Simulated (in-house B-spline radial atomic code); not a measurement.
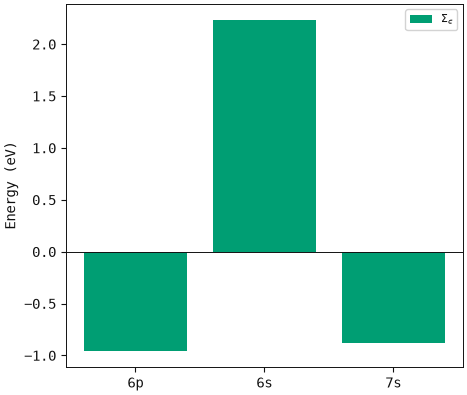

The G₀W₀ correction to each level (on Hartree–Fock the correlation self-energy alone) for Ac³⁺ ([Xe] 4f¹⁴ 5d¹⁰ 6s² 6p⁶). All-electron spherical atom, scalar X2C, Hartree-Fock start, no spin-orbit coupling, Breit or QED terms; computed with a B-spline radial code. The quasi-particle equation is solved at full frequency; levels of low quasi-particle weight Z are left out.

### What does the figure show?

G₀W₀ moves the highest occupied level, 6p, from −46.60 to −47.56 eV (renormalisation factor Z = 0.96). The empty level 7s goes from −16.54 to −17.42 eV.

```json
{"Level": "6p", "Mean field (eV)": "−46.60", "Σc (eV)": "−0.95", "Z": "0.96", "G₀W₀ (eV)": "−47.56"}
{"Level": "6s", "Mean field (eV)": "−71.34", "Σc (eV)": "2.23", "Z": "0.86", "G₀W₀ (eV)": "−69.11"}
{"Level": "7s", "Mean field (eV)": "−16.54", "Σc (eV)": "−0.88", "Z": "0.99", "G₀W₀ (eV)": "−17.42"}
```

Limits of the model: relativistic terms absent here (spin-orbit coupling, Breit, QED) can be large for so heavy or highly charged an atom or ion.

Cost: the calculation behind this needed 5 s of wall time on one thread (processor not recorded).
